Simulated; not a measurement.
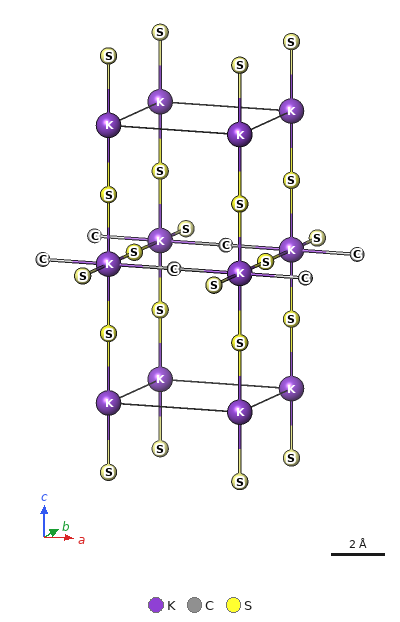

Figure 1. The starting structure (ball-and-stick view of the cell of the calculation, seen slightly off an axis; neighbours outside the cell are drawn fainter). An atom can appear more than once, as a periodic image. Near neighbours in the periodic cell (some may lie outside the picture): K has 2 S at 2.68 Å; K has 2 C at 2.68 Å and 4 S at 2.68 Å; C has 2 K at 2.68 Å; S has 2 K at 2.68 Å.

## Run report: K₂CS₃, geometry relaxation (part 1 of 3)

- system: K₂CS₃ (Pmmm, 6 atoms in the cell)
- method: DFT PBE, scalar-relativistic, plane waves, PAW, spin-polarised

The structure was made by a generator, so it may or may not be a known phase. Figures and captions count atoms from 1; the log counts them from 0 in places.

## Input file
```yaml
crystal:
  lattice:
    - [5.35612345, 0.0, 0.0]
    - [0.0, 5.35612345, 0.0]
    - [0.0, 0.0, 10.71224689]
  atoms:
    - { symbol: K, position: [0.0, 0.0, 0.0] }
    - { symbol: K, position: [0.0, 0.0, 0.5] }
    - { symbol: C, position: [0.5, 0.0, 0.5], spin: 1.75 }
    - { symbol: S, position: [0.0, 0.5, 0.5], spin: -1.27 }
    - { symbol: S, position: [0.0, 0.0, 0.25], spin: -0.97 }
    - { symbol: S, position: [0.0, 0.0, 0.75], spin: -0.97 }
basis:
  ecutwfc: 420
kpoints:
  mp_grid: { grid: [8, 8, 4] }
hamiltonian:
  xc: pbe
scf:
  occupations: { method: gaussian, width: 0.1 }
output:
  forces: true
  stress: true
  eigenvalues: true
  populations: true
  write_density: true
  write_potential: true
  elf: true
  volumetric_format: npy
magnetization:
  spin_polarized: true
relax:
  adjacent_minimum: "off"
  f_tol: 0.01
  max_steps: 80
  cell: { stress_tol: 0.05 }
```

Hardware: 1 thread of Intel Xeon @ 2.50GHz (Skylake/Cascade Lake), 189 GiB of memory available, shared host.

Launch command:
```bash
dft run input.yaml --threads 1 --pin off --max-ram 2560MiB --backend cpu --events-out ev --progress --plain --runs-dir out
```

## Log
```
Engine: dft, x86_64-unknown-linux-gnu
Pseudopotentials: kind: paw
Pseudopotential: K, paw, valence charge 9, recommended cutoff 420 eV (normal), K.paw
Pseudopotential: C, paw, valence charge 4, recommended cutoff 420 eV (normal), C.paw
Pseudopotential: S, paw, valence charge 6, recommended cutoff 420 eV (normal), S.paw
Functional definition: PBE
  parameter kappa = 0.804
  parameter beta = 0.06672455060314922
  exchange = pbe_x(kappa = kappa, mu = beta*pi^2/3)
  correlation = pbe_c(beta = beta)
Crystal: 6 atoms, lattice volume = 307.314 Å³
Basis set: ecut = 420 eV, 5915 PW (Γ), exchange–correlation on 72×72×144 points (8 copies of the dense FFT grid, shifted against one another)
Bands: 29, of which v1, the nominal top of the filled ones, is band 20 counted from 1 (19 counted from 0)
Symmetry: 8 space group operations
Space group: Pmmm (ITA 47), of the structure as read, at distance tolerance 6.7e-5 Å
Magnetic group: BNS 47.249 (UNI 347), of the structure as read, at distance tolerance 6.7e-5 Å
k-points: 75 of 256
Non-local potential: K, projectors of the file, l = 0: 3, l = 1: 2, l = 2: 2
Non-local potential: C, projectors of the file, l = 0: 2, l = 1: 2, l = 2: 1
Non-local potential: S, projectors of the file, l = 0: 2, l = 1: 2, l = 2: 2
PAW form: soft (Blöchl's): semilocal exchange-correlation on the pseudo side does not see the compensation charge
PAW one-centre angular grid: K, 110 points (default); XC on 64 Gauss nodes
PAW one-centre angular grid: C, 110 points (default); XC on 64 Gauss nodes
PAW one-centre angular grid: S, 110 points (default); XC on 64 Gauss nodes
Initial density: superposition of atomic densities (chi_scale 0.1, normalization cell, long waves kept (reshape's long-wave potential 0.46 eV rms))
Starting moments: Σ|m| = 4.96 μB on 4 of 6 sites
Initial wavefunctions: pseudopotential atomic-orbital guess
Functional: x = pbe(κ = 0.804, μ = 0.2195149727645171), c = pbe(β = 0.06672455060314922)
SCF iter   1: F=—  HF=-6025.109630 eV  |F-HF|=—  |Δ(HF+E_count)|=         —  Δρ=4.03e-2 (↑4.03e-2 ↓1.36e-2)  dr2=2.75e1  dr2_m=7.66e-1  M=-1.915 μB ∫|m|=3.143 μB  β_m=0.30  ethr=3.10e-3  ⟨swp⟩=11.2  Hψ=26227  notcnv=0  defer=7
preconditioner: auto → none  [metal: Δε(μ)=0.008 eV  Ē_g=7.129 eV  σ=0.100 eV  W_gap=0.05  n_scr=38 (ndim 8)  ℏωp=10.4 eV  f_vac=0.232  D(μ)=3.82/eV (n_scr^D=16)  sad-step TF]
SCF iter   2: F=—  HF=-6022.928505 eV  |F-HF|=—  |Δ(HF+E_count)|=    2.18e0  Δρ=2.70e-2 (↑2.70e-2 ↓9.90e-3)  dr2=5.60e0  dr2_m=5.37e-1  M=-1.903 μB ∫|m|=6.531 μB  β_m=1.00  ethr=3.10e-3  ⟨swp⟩=3.8  Hψ=9404  notcnv=0  defer=561
SCF iter   3: F=—  HF=-6022.141679 eV  |F-HF|=—  |Δ(HF+E_count)|=   7.87e-1  Δρ=1.21e-2 (↑1.21e-2 ↓5.31e-3)  dr2=2.21e0  dr2_m=7.21e-2  M=-2.000 μB ∫|m|=5.774 μB  β_m=0.30  ethr=3.10e-3  ⟨swp⟩=3.1  Hψ=9964  notcnv=0  defer=403
SCF iter   4: F=—  HF=-6022.444276 eV  |F-HF|=—  |Δ(HF+E_count)|=   3.03e-1  Δρ=2.27e-2 (↑2.27e-2 ↓8.43e-3)  dr2=1.04e1  dr2_m=2.18e-1  M=-1.245 μB ∫|m|=5.864 μB  β_m=0.30  ethr=3.10e-3  ⟨swp⟩=2.8  Hψ=7448  notcnv=0  defer=400
SCF iter   5: F=—  HF=-6021.844555 eV  |F-HF|=—  |Δ(HF+E_count)|=   6.00e-1  Δρ=9.86e-3 (↑9.86e-3 ↓2.73e-3)  dr2=1.19e0  dr2_m=6.78e-2  M=-2.000 μB ∫|m|=5.477 μB  β_m=0.30  ethr=3.10e-3  ⟨swp⟩=2.9  Hψ=7663  notcnv=0  defer=466
SCF iter   6: F=—  HF=-6021.807814 eV  |F-HF|=—  |Δ(HF+E_count)|=   3.67e-2  Δρ=5.68e-3 (↑5.68e-3 ↓2.00e-3)  dr2=1.57e-1  dr2_m=2.99e-2  M=-1.998 μB ∫|m|=6.283 μB  β_m=0.30  ethr=2.98e-3  ⟨swp⟩=1.5  Hψ=4289  notcnv=0  defer=465
SCF iter   7: F=—  HF=-6021.818486 eV  |F-HF|=—  |Δ(HF+E_count)|=   1.07e-2  Δρ=3.01e-3 (↑3.01e-3 ↓1.84e-3)  dr2=1.09e-1  dr2_m=7.87e-3  M=-2.000 μB ∫|m|=5.904 μB  β_m=0.30  ethr=3.91e-4  ⟨swp⟩=2.5  Hψ=7429  notcnv=0  defer=447
SCF iter   8: F=—  HF=-6021.814544 eV  |F-HF|=—  |Δ(HF+E_count)|=   3.94e-3  Δρ=1.64e-3 (↑1.64e-3 ↓1.29e-3)  dr2=2.85e-3  dr2_m=5.81e-3  M=-2.000 μB ∫|m|=6.083 μB  β_m=0.30  ethr=2.72e-4  ⟨swp⟩=1.3  Hψ=4244  notcnv=0  defer=416
SCF iter   9: F=—  HF=-6021.819730 eV  |F-HF|=—  |Δ(HF+E_count)|=   5.19e-3  Δρ=2.21e-3 (↑2.21e-3 ↓1.05e-3)  dr2=2.40e-2  dr2_m=6.61e-3  M=-2.000 μB ∫|m|=6.198 μB  β_m=0.30  ethr=7.13e-6  ⟨swp⟩=2.1  Hψ=6544  notcnv=0  defer=411
SCF iter  10: F=—  HF=-6021.821154 eV  |F-HF|=—  |Δ(HF+E_count)|=   1.42e-3  Δρ=1.21e-3 (↑1.21e-3 ↓7.34e-4)  dr2=4.60e-3  dr2_m=2.55e-3  M=-2.000 μB ∫|m|=6.143 μB  β_m=0.30  ethr=7.13e-6  ⟨swp⟩=2.3  Hψ=4773  notcnv=0  defer=411
SCF iter  11: F=—  HF=-6021.824351 eV  |F-HF|=—  |Δ(HF+E_count)|=   3.20e-3  Δρ=1.71e-3 (↑1.71e-3 ↓7.06e-4)  dr2=4.14e-2  dr2_m=2.16e-3  M=-2.000 μB ∫|m|=5.997 μB  β_m=0.30  ethr=7.13e-6  ⟨swp⟩=2.0  Hψ=6282  notcnv=0  defer=405
Mixer restart at iter 11: flushing history
spin-set hold released at iteration 11 (site moments contracting): the magnetisation degrees of freedom join the quasi-Newton model from the next iteration; the mixer history was flushed
SCF iter  12: F=—  HF=-6021.859565 eV  |F-HF|=—  |Δ(HF+E_count)|=   3.52e-2  Δρ=7.32e-3 (↑7.32e-3 ↓4.72e-4)  dr2=6.85e-1  dr2_m=3.68e-2  M=-2.000 μB ∫|m|=6.496 μB  β_m=0.15  ethr=7.13e-6  ⟨swp⟩=2.3  Hψ=6904  notcnv=0  defer=402  recentre
SCF iter  13: F=—  HF=-6021.822815 eV  |F-HF|=—  |Δ(HF+E_count)|=   3.67e-2  Δρ=5.68e-4 (↑5.68e-4 ↓5.59e-4)  dr2=1.71e-3  dr2_m=7.85e-4  M=-2.000 μB ∫|m|=6.113 μB  β_m=0.17  ethr=7.13e-6  ⟨swp⟩=2.1  Hψ=7394  notcnv=0  defer=392
SCF iter  14: F=—  HF=-6021.823053 eV  |F-HF|=—  |Δ(HF+E_count)|=   2.37e-4  Δρ=5.65e-4 (↑5.65e-4 ↓4.76e-4)  dr2=7.88e-4  dr2_m=7.19e-4  M=-2.000 μB ∫|m|=6.106 μB  β_m=0.06  ethr=4.26e-6  ⟨swp⟩=1.0  Hψ=4042  notcnv=0  defer=392
SCF iter  15: F=—  HF=-6021.823427 eV  |F-HF|=—  |Δ(HF+E_count)|=   3.74e-4  Δρ=4.77e-4 (↑4.77e-4 ↓3.90e-4)  dr2=5.37e-4  dr2_m=4.86e-4  M=-2.000 μB ∫|m|=6.099 μB  β_m=0.14  ethr=1.97e-6  ⟨swp⟩=1.0  Hψ=3956  notcnv=0  defer=392
SCF iter  16: F=—  HF=-6021.824076 eV  |F-HF|=—  |Δ(HF+E_count)|=   6.50e-4  Δρ=4.19e-4 (↑4.19e-4 ↓2.38e-4)  dr2=7.76e-4  dr2_m=2.64e-4  M=-2.000 μB ∫|m|=6.132 μB  β_m=0.22  ethr=1.34e-6  ⟨swp⟩=2.0  Hψ=5905  notcnv=0  defer=392
SCF iter  17: F=—  HF=-6021.824340 eV  |F-HF|=—  |Δ(HF+E_count)|=   2.64e-4  Δρ=2.06e-4 (↑2.06e-4 ↓1.19e-4)  dr2=1.64e-4  dr2_m=6.59e-5  M=-2.000 μB ∫|m|=6.123 μB  β_m=0.33  ethr=1.34e-6  ⟨swp⟩=2.3  Hψ=5653  notcnv=0  defer=392
SCF iter  18: F=—  HF=-6021.824443 eV  |F-HF|=—  |Δ(HF+E_count)|=   1.03e-4  Δρ=6.10e-5 (↑6.10e-5 ↓3.73e-5)  dr2=1.41e-5  dr2_m=6.12e-6  M=-2.000 μB ∫|m|=6.117 μB  β_m=0.42  ethr=4.10e-7  ⟨swp⟩=2.1  Hψ=5998  notcnv=0  defer=392
SCF iter  19: F=—  HF=-6021.824588 eV  |F-HF|=—  |Δ(HF+E_count)|=   1.45e-4  Δρ=1.88e-5 (↑1.88e-5 ↓8.37e-6)  dr2=2.44e-6  dr2_m=4.48e-7  M=-2.000 μB ∫|m|=6.115 μB  β_m=0.54  ethr=3.51e-8  ⟨swp⟩=2.0  Hψ=6735  notcnv=0  defer=392
SCF iter  20: F=—  HF=-6021.824588 eV  |F-HF|=—  |Δ(HF+E_count)|=   6.11e-7  Δρ=4.94e-6 (↑4.94e-6 ↓2.05e-6)  dr2=7.95e-8  dr2_m=3.01e-8  M=-2.000 μB ∫|m|=6.115 μB  β_m=0.62  ethr=2.50e-10  ⟨swp⟩=16.2  Hψ=36861  notcnv=0
SCF iter  21: F=—  HF=-6021.824588 eV  |F-HF|=—  |Δ(HF+E_count)|=   5.62e-8  Δρ=2.62e-6 (↑2.62e-6 ↓1.01e-6)  dr2=1.99e-8  dr2_m=8.37e-9  M=-2.000 μB ∫|m|=6.115 μB  β_m=0.81  ethr=1.99e-10  ⟨swp⟩=7.2  Hψ=22059  notcnv=0
SCF iter  22: F=-6021.824588 eV  HF=-6021.824588 eV  |F-HF|=1.69e-9  |Δ(HF+E_count)|=   2.06e-8  Δρ=1.52e-6 (↑1.52e-6 ↓5.36e-7)  dr2=5.38e-9  dr2_m=2.53e-9  M=-2.000 μB ∫|m|=6.115 μB  ethr=4.97e-11  ⟨swp⟩=7.2  Hψ=21675  notcnv=0
SCF 1 converged in 22 iterations: F = -6021.824588 eV  dr2 = 5.38e-9
  greatest PAW one-centre occupation: 0.989 electrons in one spin orbital (limit 2), on the K atom at site 1 (counted from 0), in its partial waves of l = 0
relax step   1: F+E_penalty+E_count = -6021.82458835 eV  Δ(F+E_penalty+E_count) = +0.000e0 eV  max|allowed force component| = 1.650e-1 eV/Å  Δτ_max = 0.0000 Å  P = +2.755 GPa  Ω = 307.314 Å³  (22 SCF iters, dr2 threshold 1.00e-7 eV, accepted)
Crystal: 6 atoms, lattice volume = 337.902 Å³
Basis set: ecut = 420 eV, 6573 PW (Γ), exchange–correlation on 72×72×144 points (8 copies of the dense FFT grid, shifted against one another)
Initial density: handed on by an earlier stage of this run
Starting moments: Σ|m| = 4.96 μB on 4 of 6 sites; this step starts from the density that it was given
Initial wavefunctions: those handed on with the density
iter 1 solved again at ethr=1.71e-3 eV; its pass at ethr=3.10e-3 eV (dr2=6.85e-1 eV) is discarded
SCF iter   1: F=—  HF=-6022.351372 eV  |F-HF|=—  |Δ(HF+E_count)|=         —  Δρ=6.82e-3 (↑6.82e-3 ↓1.26e-3)  dr2=6.80e-1  dr2_m=3.65e-2  M=-2.000 μB ∫|m|=6.602 μB  β_m=0.30  ethr=1.71e-3  ⟨swp⟩=1.2  Hψ=23677  notcnv=0
preconditioner: auto → none  [metal: Δε(μ)=0.001 eV  Ē_g=10.165 eV  σ=0.100 eV  W_gap=0.01  n_scr=38 (ndim 8)  ℏωp=12.1 eV  f_vac=0.394  D(μ)=9.42/eV (n_scr^D=56)]
SCF iter   2: F=—  HF=-6023.136900 eV  |F-HF|=—  |Δ(HF+E_count)|=   7.86e-1  Δρ=3.63e-2 (↑3.63e-2 ↓1.55e-3)  dr2=1.97e1  dr2_m=9.70e-1  M=-2.000 μB ∫|m|=3.774 μB  β_m=0.14  ethr=1.70e-3  ⟨swp⟩=3.0  Hψ=7402  notcnv=0  defer=8  recentre
SCF iter   3: F=—  HF=-6022.326207 eV  |F-HF|=—  |Δ(HF+E_count)|=   8.11e-1  Δρ=3.18e-3 (↑3.18e-3 ↓1.03e-3)  dr2=1.10e-1  dr2_m=9.59e-3  M=-2.000 μB ∫|m|=6.415 μB  β_m=0.18  ethr=1.70e-3  ⟨swp⟩=2.2  Hψ=6506  notcnv=0  defer=231
SCF iter   4: F=—  HF=-6022.327475 eV  |F-HF|=—  |Δ(HF+E_count)|=   1.27e-3  Δρ=2.70e-3 (↑2.70e-3 ↓7.87e-4)  dr2=7.30e-2  dr2_m=7.32e-3  M=-2.000 μB ∫|m|=6.159 μB  β_m=0.09  ethr=2.75e-4  ⟨swp⟩=2.1  Hψ=5513  notcnv=0  defer=273
SCF iter   5: F=—  HF=-6022.329327 eV  |F-HF|=—  |Δ(HF+E_count)|=   1.85e-3  Δρ=2.17e-3 (↑2.17e-3 ↓5.51e-4)  dr2=2.37e-2  dr2_m=4.87e-3  M=-2.000 μB ∫|m|=6.107 μB  β_m=0.12  ethr=1.83e-4  ⟨swp⟩=2.0  Hψ=4231  notcnv=0  defer=273
SCF iter   6: F=—  HF=-6022.332559 eV  |F-HF|=—  |Δ(HF+E_count)|=   3.23e-3  Δρ=1.67e-3 (↑1.67e-3 ↓4.87e-4)  dr2=1.77e-2  dr2_m=3.07e-3  M=-2.000 μB ∫|m|=6.292 μB  β_m=0.24  ethr=5.93e-5  ⟨swp⟩=2.0  Hψ=4187  notcnv=0  defer=273
SCF iter   7: F=—  HF=-6022.335422 eV  |F-HF|=—  |Δ(HF+E_count)|=   2.86e-3  Δρ=8.32e-4 (↑8.32e-4 ↓3.54e-4)  dr2=1.58e-3  dr2_m=1.03e-3  M=-2.000 μB ∫|m|=6.228 μB  β_m=0.32  ethr=4.43e-5  ⟨swp⟩=2.0  Hψ=5341  notcnv=0  defer=273
SCF iter   8: F=—  HF=-6022.337696 eV  |F-HF|=—  |Δ(HF+E_count)|=   2.27e-3  Δρ=4.57e-4 (↑4.57e-4 ↓1.71e-4)  dr2=1.33e-3  dr2_m=2.62e-4  M=-2.000 μB ∫|m|=6.232 μB  β_m=0.52  ethr=3.96e-6  ⟨swp⟩=2.0  Hψ=6527  notcnv=0  defer=273
SCF iter   9: F=—  HF=-6022.338126 eV  |F-HF|=—  |Δ(HF+E_count)|=   4.30e-4  Δρ=1.50e-4 (↑1.50e-4 ↓3.88e-5)  dr2=1.60e-4  dr2_m=2.22e-5  M=-2.000 μB ∫|m|=6.219 μB  β_m=0.59  ethr=3.32e-6  ⟨swp⟩=2.3  Hψ=6987  notcnv=0  defer=383
SCF iter  10: F=—  HF=-6022.338272 eV  |F-HF|=—  |Δ(HF+E_count)|=   1.46e-4  Δρ=8.16e-5 (↑8.16e-5 ↓2.04e-5)  dr2=4.01e-5  dr2_m=7.41e-6  M=-2.000 μB ∫|m|=6.213 μB  β_m=0.79  ethr=3.99e-7  ⟨swp⟩=1.9  Hψ=5788  notcnv=0  defer=427
SCF iter  11: F=—  HF=-6022.338291 eV  |F-HF|=—  |Δ(HF+E_count)|=   1.91e-5  Δρ=6.74e-5 (↑6.74e-5 ↓1.95e-5)  dr2=4.08e-5  dr2_m=4.34e-6  M=-2.000 μB ∫|m|=6.217 μB  β_m=0.79  ethr=1.00e-7  ⟨swp⟩=2.0  Hψ=5921  notcnv=0  defer=427
SCF iter  12: F=—  HF=-6022.338300 eV  |F-HF|=—  |Δ(HF+E_count)|=   8.37e-6  Δρ=6.22e-5 (↑6.22e-5 ↓1.18e-5)  dr2=2.95e-5  dr2_m=3.69e-6  M=-2.000 μB ∫|m|=6.213 μB  β_m=0.76  ethr=1.00e-7  ⟨swp⟩=2.0  Hψ=5915  notcnv=0  defer=427
SCF iter  13: F=—  HF=-6022.338306 eV  |F-HF|=—  |Δ(HF+E_count)|=   6.85e-6  Δρ=3.54e-5 (↑3.54e-5 ↓5.83e-6)  dr2=1.24e-5  dr2_m=1.09e-6  M=-2.000 μB ∫|m|=6.214 μB  β_m=0.72  ethr=7.37e-8  ⟨swp⟩=2.0  Hψ=6203  notcnv=0  defer=427
SCF iter  14: F=—  HF=-6022.338308 eV  |F-HF|=—  |Δ(HF+E_count)|=   2.00e-6  Δρ=4.24e-5 (↑4.24e-5 ↓7.28e-6)  dr2=2.77e-5  dr2_m=1.14e-6  M=-2.000 μB ∫|m|=6.214 μB  β_m=0.47  ethr=3.09e-8  ⟨swp⟩=1.6  Hψ=4737  notcnv=0  defer=427
SCF iter  15: F=—  HF=-6022.338307 eV  |F-HF|=—  |Δ(HF+E_count)|=   1.22e-6  Δρ=1.80e-5 (↑1.80e-5 ↓3.49e-6)  dr2=3.75e-6  dr2_m=2.18e-7  M=-2.000 μB ∫|m|=6.214 μB  β_m=0.57  ethr=3.09e-8  ⟨swp⟩=1.8  Hψ=4827  notcnv=0  defer=427
SCF iter  16: F=—  HF=-6022.338307 eV  |F-HF|=—  |Δ(HF+E_count)|=   4.58e-8  Δρ=9.38e-6 (↑9.38e-6 ↓1.42e-6)  dr2=7.43e-7  dr2_m=6.77e-8  M=-2.000 μB ∫|m|=6.215 μB  β_m=0.49  ethr=9.38e-9  ⟨swp⟩=1.6  Hψ=4846  notcnv=0  defer=427
SCF iter  17: F=-6022.338307 eV  HF=-6022.338307 eV  |F-HF|=2.24e-7  |Δ(HF+E_count)|=   1.61e-8  Δρ=5.14e-6 (↑5.14e-6 ↓8.92e-7)  dr2=2.67e-7  dr2_m=2.02e-8  M=-2.000 μB ∫|m|=6.214 μB  ethr=1.50e-9  ⟨swp⟩=15.5  Hψ=30039  notcnv=0
SCF 2 converged in 17 iterations: F = -6022.338307 eV  dr2 = 2.67e-7
relax step   2: F+E_penalty+E_count = -6022.33830698 eV  Δ(F+E_penalty+E_count) = -5.137e-1 eV  max|allowed force component| = 4.167e-2 eV/Å  Δτ_max = 0.0201 Å  P = +1.525 GPa  Ω = 337.902 Å³  energy of the carried Pulay correction = -2.594e-3 eV  (17 SCF iters, dr2 threshold 6.00e-7 eV, accepted)
[... from here on the SCF iterations and repeated set-up lines of each step are left out, up to the last step ...]
SCF 3 converged in 18 iterations: F = -6022.624332 eV  dr2 = 6.67e-8
relax step   3: F+E_penalty+E_count = -6022.62433202 eV  Δ(F+E_penalty+E_count) = -2.860e-1 eV  max|allowed force component| = 1.179e-1 eV/Å  Δτ_max = 0.0373 Å  P = +0.654 GPa  Ω = 377.089 Å³  energy of the carried Pulay correction = -5.581e-3 eV  (18 SCF iters, dr2 threshold 6.00e-7 eV, accepted)
SCF 4 converged in 16 iterations: F = -6022.697855 eV  dr2 = 2.10e-7
relax step   4: F+E_penalty+E_count = -6022.69785461 eV  Δ(F+E_penalty+E_count) = -7.352e-2 eV  max|allowed force component| = 2.154e-1 eV/Å  Δτ_max = 0.0525 Å  P = +0.033 GPa  Ω = 416.926 Å³  energy of the carried Pulay correction = -8.292e-3 eV  (16 SCF iters, dr2 threshold 6.00e-7 eV, accepted)
SCF 5 converged in 16 iterations: F = -6022.712991 eV  dr2 = 5.40e-8
```

The PBE cell relaxation behind this (6 atoms in its input) took 55 min on one thread of Intel Xeon at 2.5 GHz (Skylake/Cascade Lake). The machine was shared, so the time is rough. The program was a development build.
